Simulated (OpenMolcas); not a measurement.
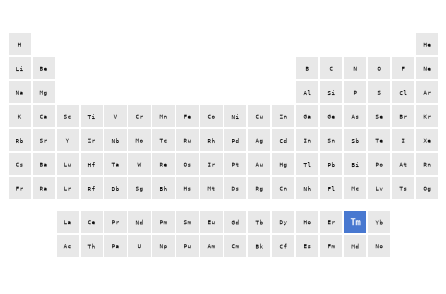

The place of thulium in the periodic table.

Multiconfigurational calculation: Tm²⁺ complex (part 1 of 2)

Tm²⁺ with 6 ligands (Cl; octahedron, 2.801 Å), embedded in NaCl by model potentials and point charges, whose field is part of the energies. Computed at this level: state-averaged RASSCF, active space 13 electrons in the shells 4f 5d; RAS3 5d with at most 1 electron, basis ANO-RCC-VDZP on the metal and ANO-RCC-VDZP on the ligands, DKH2 scalar Hamiltonian, spin-orbit coupling by RASSI with atomic mean-field integrals (OpenMolcas).

### Input file
```
&GATEWAY
Basis set
Tm.ANO-RCC-VDZP.
Tm1 0.0 0.0 0.0 Angstrom
End of basis
Basis set
Cl.ANO-RCC-VDZP.
L1 2.801000 0.000000 0.000000 Angstrom
L2 0.000000 2.801000 0.000000 Angstrom
L3 0.000000 0.000000 2.801000 Angstrom
End of basis
Basis set
Na.EMB-AIMP.Barandiaran.6s3p.1s1p.ECP.NaCl.
PseudoCharge
* 3 symmetry-unique lattice sites within 7.6 angstrom
End of basis
Basis set
Na.EMB-AIMP.Barandiaran.0s.0s.ECP.NaCl.
PseudoCharge
* 18 symmetry-unique lattice sites within 7.6 angstrom
End of basis
Basis set
Cl.EMB-AIMP.Barandiaran.0s.0s.ECP.NaCl.
PseudoCharge
* 16 symmetry-unique lattice sites within 7.6 angstrom
End of basis
Symmetry
XYZ
AngMom=0.0 0.0 0.0
AMFI
RICD
XField
1058 Angstrom 0
* Evjen-weighted lattice charges
&SEWARD
&RASSCF
FileOrb=start.orb
Symmetry=2
Spin=2
nActEl=13 0 1
Inactive=42 39
Ras2=0 7
Ras3=5 0
CIRoot=7 7 1
SDav=7
CIMx=300
Iter=150 100
PrWF=0.3
OrbListing=Nothing
MaxOrb=0
LevShft=1.0
>>> COPY $Project.JobIph JOB001
&RASSCF
FileOrb=start.orb
Symmetry=1
Spin=4
nActEl=13 0 1
Inactive=42 39
Ras2=0 7
Ras3=5 0
CIRoot=105 105 1
SDav=105
CIMx=300
Iter=150 100
PrWF=0.3
OrbListing=Nothing
MaxOrb=0
LevShft=1.0
>>> COPY $Project.JobIph JOB002
&RASSCF
FileOrb=start.orb
Symmetry=1
Spin=2
nActEl=13 0 1
Inactive=42 39
Ras2=0 7
Ras3=5 0
CIRoot=87 87 1
SDav=245
CIMx=300
Iter=150 100
PrWF=0.3
OrbListing=Nothing
MaxOrb=0
CIOnly
LevShft=1.0
>>> COPY $Project.JobIph JOB003
&RASSI
NrOfJobIphs=3 7 54 69
1 2 3 4 5 6 7
1 2 3 4 5 6 7 8 9 10 11 12 13 14 15 16 17 18 19 20 21 22 23 24 25 26 27
28 29 30 31 32 33 34 35 36 37 38 39 40 41 42 43 44 45 46 47 48 49 50 51
52 53 54
1 2 3 4 5 6 7 8 9 10 11 12 13 14 15 16 17 18 19 20 21 22 23 24 25 26 27
28 29 30 31 32 33 34 35 36 37 38 39 40 41 42 43 44 45 46 47 48 49 50 51
52 53 54 55 56 57 58 59 60 61 62 63 64 65 66 67 68 69
IphNames
JOB001
JOB002
JOB003
EJob
SpinOrbit
DIPRint=1.0
SOCoupling=1000.0
Subsets=2
Property=9
'ANGMOM' 1 'ANGMOM' 2 'ANGMOM' 3 'MLTPL  1' 1 'MLTPL  1' 2 'MLTPL  1' 3
'AMFI' 1 'AMFI' 2 'AMFI' 3
SOProperty=3
'ANGMOM' 1 'ANGMOM' 2 'ANGMOM' 3
```

The file start.orb holds starting orbitals from an earlier step. A driver script formed the levels outside the program, from RASSI's spin-orbit matrix and the active-space energies, averaged over the components of each term or state.

Hardware: 1 thread of Intel Xeon @ 2.50GHz (Skylake/Cascade Lake), 176 GiB of memory available, shared host.

Run as:
```bash
OMP_NUM_THREADS=1 MOLCAS_MEM=3686 MOLCAS_PROJECT=a pymolcas a.inp > a.log  # once for each step of the input, in one work folder
```

### Log (extracts)
```
--- SEWARD ---
Basis set label: TM.ANO-RCC...7S6P4D2F1G.

      Electronic valence basis set:
      ------------------
      Associated Effective Charge  69.000000 au
      Associated Actual Charge     69.000000 au
      Nuclear Model: Point charge

      Shell  nPrim  nBasis  Cartesian Spherical Contaminant
         s      25       7        X
         p      22       6        X
         d      15       4                 X
         f      11       2                 X
         g       4       1                 X
                  Relativistic Douglas-Kroll-Hess integrals:
                    - DKH order of Hamiltonian: 2
                    - DKH order of Properties : 0
                  Atomic mean-field integrals
--- RASSCF ---
Wave function specifications:
      -----------------------------

      Number of closed shell electrons         162
      Number of electrons in active shells      13
      Max number of holes in RAS1 space          0
      Max nr of electrons in RAS3 space          1
      Number of inactive orbitals               81
      Number of active orbitals                 12
      Number of secondary orbitals             107
      Spin quantum number                      0.5
      State symmetry                             2
Orbital specifications:
      -----------------------

      Symmetry species                           1   2
                                                ag  au
      Frozen orbitals                            0   0
      Inactive orbitals                         42  39
      Active orbitals                            5   7
      RAS1 orbitals                              0   0
      RAS2 orbitals                              0   7
      RAS3 orbitals                              5   0
      Secondary orbitals                        55  52
      Deleted orbitals                           0   0
      Number of basis functions                102  98
      Number of CSFs                             7
      Number of root(s) required                 7
      Iter CI   SX   CI       RASSCF       Energy    max ROT     max BLB   max BLB  Level Ln srch  Step   QN
          iter iter root      energy       change     param      element    value   shift minimum  type update
 Nr of preliminary CI iterations:   1
 ###############################################################################
 ###############################################################################
 ###                                                                         ###
 ###                                                                         ###
 ###    WARNING: Problems in orbital optimization.                           ###
 ###                                                                         ###
 ###                                                                         ###
 ###############################################################################
 ###############################################################################
  Warning: In symmetry  1, orbital p=  43 has diagonal density matrix element D(p,p) close to zero. D(p,p)=  0.000000E+00
  Warning: In symmetry  1, orbital p=  44 has diagonal density matrix element D(p,p) close to zero. D(p,p)=  0.000000E+00
        ...
  Warning: In symmetry  1, orbital p=  45 has diagonal density matrix element D(p,p) close to zero. D(p,p)=  0.000000E+00
  Warning: In symmetry  1, orbital p=  46 has diagonal density matrix element D(p,p) close to zero. D(p,p)=  0.000000E+00
  Warning: In symmetry  1, orbital p=  47 has diagonal density matrix element D(p,p) close to zero. D(p,p)=  0.000000E+00
       15   1    4    0  -322.73778910   -1.49E-09  -1.31E-06   41  48 2  4.24E-06   1.00   1.14    QN   YES
      Convergence after 15 iterations
       16   1    4    0  -322.73778910   -5.38E-10  -1.31E-06   43  56 2 -1.87E-06   1.00   1.14    QN   YES
      Natural orbitals and occupation numbers for root  1
      sym 1:   0.000000   0.000000   0.000000   0.000000   0.000000
      sym 2:   2.000000   2.000000   2.000000   1.000000   2.000000   2.000000   2.000000
      Natural orbitals and occupation numbers for root  2
      sym 1:   0.000000   0.000000   0.000000   0.000000   0.000000
      sym 2:   2.000000   2.000000   1.000000   2.000000   2.000000   2.000000   2.000000
      Natural orbitals and occupation numbers for root  3
      sym 1:   0.000000   0.000000   0.000000   0.000000   0.000000
      sym 2:   1.000000   2.000000   2.000000   2.000000   2.000000   2.000000   2.000000
::    RASSCF root number  1 Total energy: -16322.73810724
::    RASSCF root number  2 Total energy: -16322.73810724
::    RASSCF root number  3 Total energy: -16322.73810724
::    RASSCF root number  4 Total energy: -16322.73760106
::    RASSCF root number  5 Total energy: -16322.73760106
::    RASSCF root number  6 Total energy: -16322.73760106
::    RASSCF root number  7 Total energy: -16322.73739876
--- RASSCF ---
Wave function specifications:
      -----------------------------

      Number of closed shell electrons         162
      Number of electrons in active shells      13
      Max number of holes in RAS1 space          0
      Max nr of electrons in RAS3 space          1
      Number of inactive orbitals               81
      Number of active orbitals                 12
      Number of secondary orbitals             107
      Spin quantum number                      1.5
      State symmetry                             1
Orbital specifications:
      -----------------------

      Symmetry species                           1   2
                                                ag  au
      Frozen orbitals                            0   0
      Inactive orbitals                         42  39
      Active orbitals                            5   7
      RAS1 orbitals                              0   0
      RAS2 orbitals                              0   7
      RAS3 orbitals                              5   0
      Secondary orbitals                        55  52
      Deleted orbitals                           0   0
      Number of basis functions                102  98
      Number of CSFs                           105
      Number of root(s) required               105
      Iter CI   SX   CI       RASSCF       Energy    max ROT     max BLB   max BLB  Level Ln srch  Step   QN
          iter iter root      energy       change     param      element    value   shift minimum  type update
 Nr of preliminary CI iterations:   1
      Total energies have been shifted. Add               -16000.00 au
        1   1    9    0  -322.51370860    0.00E+00  -5.08E-02   41  48 2  4.51E-01*  1.48   0.00    SX    NO
        2   1   11    0  -322.63979880   -1.26E-01*  7.06E-02   41  48 2 -2.27E-01*  0.99   0.00    SX    NO
        3   1    9    0  -322.67108503   -3.13E-02*  2.38E-02   41  48 2  1.94E-01*  1.30   0.00    SX    NO
        4   1   10    0  -322.68944339   -1.84E-02*  2.64E-02   41  48 2 -1.26E-01*  1.05   0.00    SX    NO
        5   1    9    0  -322.69589462   -6.45E-03*  1.03E-02   41  48 2  1.02E-01*  1.23   0.58    LS   YES
        6   1    9    0  -322.70283928   -6.94E-03*  1.13E-02   41  48 2  1.20E-02*  1.16   1.07    QN   YES
        7   1    9    0  -322.70382025   -9.81E-04*  1.52E-02   38  45 1  5.07E-03*  1.16   2.48    LS   YES
        8   1    8    0  -322.70436019   -5.40E-04* -5.15E-03   41  48 2 -8.96E-03*  1.15   1.10    QN   YES
        9   1    8    0  -322.70448866   -1.28E-04*  2.53E-03   34  57 1  1.73E-03*  1.15   1.29    QN   YES
       10   1    7    0  -322.70450963   -2.10E-05* -1.37E-03   34  57 1  9.74E-04*  1.15   1.46    QN   YES
       11   1    7    0  -322.70451528   -5.65E-06* -3.55E-04   41  48 2  4.95E-04*  1.15   1.27    QN   YES
       12   1    6    0  -322.70451615   -8.72E-07* -1.81E-04   34  57 1  1.58E-04*  1.15   1.36    QN   YES
       13   1    6    0  -322.70451635   -2.01E-07*  9.38E-05   35  44 1  6.64E-05   1.15   1.36    QN   YES
       14   1    5    0  -322.70451640   -4.57E-08*  4.67E-05   41  48 2 -4.48E-05   1.15   1.33    QN   YES
       15   1    5    0  -322.70451641   -1.02E-08*  1.67E-05   35  44 1  2.48E-05   1.15   1.34    QN   YES
       16   1    4    0  -322.70451641   -2.83E-09   1.05E-05   37  43 1  1.10E-05   1.15   2.50    QN   YES
      Convergence after 16 iterations
       17   1    4    0  -322.70451641   -1.04E-09   1.05E-05   41  48 2  6.17E-06   1.15   2.50    QN   YES
      Natural orbitals and occupation numbers for root  1
      sym 1:   0.331506   0.331506   0.002741   0.331506   0.002741
      sym 2:   1.794035   1.987732   1.543388   1.794035   1.543388   1.543388   1.794035
      Natural orbitals and occupation numbers for root  2
      sym 1:   0.364935   0.321372   0.002484   0.305467   0.005742
      sym 2:   1.912654   1.605336   1.702891   1.802954   1.653253   1.689628   1.633284
      Natural orbitals and occupation numbers for root  3
      sym 1:   0.313213   0.358153   0.005757   0.320399   0.002478
      sym 2:   1.617657   1.632393   1.801856   1.689394   1.913020   1.650050   1.695629
::    RASSCF root number  1 Total energy: -16322.78762052
::    RASSCF root number  2 Total energy: -16322.78711443
::    RASSCF root number  3 Total energy: -16322.78711443
::    RASSCF root number  4 Total energy: -16322.78711443
::    RASSCF root number  5 Total energy: -16322.78663489
::    RASSCF root number  6 Total energy: -16322.78663489
::    RASSCF root number  7 Total energy: -16322.78663489
::    RASSCF root number  8 Total energy: -16322.78019929
::    RASSCF root number  9 Total energy: -16322.78019929
::    RASSCF root number 10 Total energy: -16322.77992695
::    RASSCF root number 11 Total energy: -16322.77992695
::    RASSCF root number 12 Total energy: -16322.77992695
::    RASSCF root number 13 Total energy: -16322.77946060
::    RASSCF root number 14 Total energy: -16322.77946060
::    RASSCF root number 15 Total energy: -16322.77946060
::    RASSCF root number 16 Total energy: -16322.77493895
::    RASSCF root number 17 Total energy: -16322.77159942
::    RASSCF root number 18 Total energy: -16322.77159942
::    RASSCF root number 19 Total energy: -16322.77159942
::    RASSCF root number 20 Total energy: -16322.76976251
::    RASSCF root number 21 Total energy: -16322.76950614
::    RASSCF root number 22 Total energy: -16322.76950614
::    RASSCF root number 23 Total energy: -16322.76950614
::    RASSCF root number 24 Total energy: -16322.76881491
::    RASSCF root number 25 Total energy: -16322.76881491
::    RASSCF root number 26 Total energy: -16322.76586777
::    RASSCF root number 27 Total energy: -16322.76586777
::    RASSCF root number 28 Total energy: -16322.76586777
::    RASSCF root number 29 Total energy: -16322.76339199
::    RASSCF root number 30 Total energy: -16322.76339199
--- RASSCF ---
Wave function specifications:
      -----------------------------

      Number of closed shell electrons         162
      Number of electrons in active shells      13
      Max number of holes in RAS1 space          0
      Max nr of electrons in RAS3 space          1
      Number of inactive orbitals               81
      Number of active orbitals                 12
      Number of secondary orbitals             107
      Spin quantum number                      0.5
      State symmetry                             1
Orbital specifications:
      -----------------------

      Symmetry species                           1   2
                                                ag  au
      Frozen orbitals                            0   0
      Inactive orbitals                         42  39
      Active orbitals                            5   7
      RAS1 orbitals                              0   0
      RAS2 orbitals                              0   7
      RAS3 orbitals                              5   0
      Secondary orbitals                        55  52
      Deleted orbitals                           0   0
      Number of basis functions                102  98
      Number of CSFs                           245
      Number of root(s) required                87
      Iter CI   SX   CI       RASSCF       Energy    max ROT     max BLB   max BLB  Level Ln srch  Step   QN
          iter iter root      energy       change     param      element    value   shift minimum  type update
 Nr of preliminary CI iterations:   1
        1   1    0    0-16322.73384976    0.00E+00   0.00E+00   26  50 2  9.95E-03*  0.00   0.00    SX    NO
      Natural orbitals and occupation numbers for root  1
      sym 1:   0.316491   0.333843   0.009908   0.336125   0.003633
      sym 2:   1.401191   1.969841   1.805439   1.507683   1.805496   1.755101   1.755249
      Natural orbitals and occupation numbers for root  2
      sym 1:   0.334863   0.387793   0.009088   0.264827   0.003429
      sym 2:   1.801241   1.972484   1.404008   1.756656   1.770972   1.806594   1.488045
      Natural orbitals and occupation numbers for root  3
      sym 1:   0.334388   0.264795   0.003430   0.388311   0.009075
      sym 2:   1.801244   1.972510   1.771011   1.756781   1.404053   1.487857   1.806544
::    RASSCF root number  1 Total energy: -16322.76806797
::    RASSCF root number  2 Total energy: -16322.76806797
::    RASSCF root number  3 Total energy: -16322.76806797
::    RASSCF root number  4 Total energy: -16322.76677297
::    RASSCF root number  5 Total energy: -16322.76677297
::    RASSCF root number  6 Total energy: -16322.76646221
::    RASSCF root number  7 Total energy: -16322.76646221
::    RASSCF root number  8 Total energy: -16322.76646221
::    RASSCF root number  9 Total energy: -16322.76632032
::    RASSCF root number 10 Total energy: -16322.76437658
::    RASSCF root number 11 Total energy: -16322.76437658
::    RASSCF root number 12 Total energy: -16322.76437658
::    RASSCF root number 13 Total energy: -16322.76304216
::    RASSCF root number 14 Total energy: -16322.76304216
::    RASSCF root number 15 Total energy: -16322.76304216
::    RASSCF root number 16 Total energy: -16322.75491019
::    RASSCF root number 17 Total energy: -16322.75491019
::    RASSCF root number 18 Total energy: -16322.75491019
::    RASSCF root number 19 Total energy: -16322.75483948
::    RASSCF root number 20 Total energy: -16322.75459835
::    RASSCF root number 21 Total energy: -16322.75459835
::    RASSCF root number 22 Total energy: -16322.75451385
::    RASSCF root number 23 Total energy: -16322.75451385
::    RASSCF root number 24 Total energy: -16322.75451385
::    RASSCF root number 25 Total energy: -16322.75251533
::    RASSCF root number 26 Total energy: -16322.75251533
::    RASSCF root number 27 Total energy: -16322.75251533
::    RASSCF root number 28 Total energy: -16322.74988969
::    RASSCF root number 29 Total energy: -16322.74988969
::    RASSCF root number 30 Total energy: -16322.74867735
```

(Continued in part 2.) Outcome of the run: converged.

The OpenMolcas run behind this (19 atoms in its input) needed 3.3 min of wall time on one thread of Intel Xeon Platinum 8259CL (Skylake/Cascade Lake). The machine was shared with other jobs, which can slow a run.
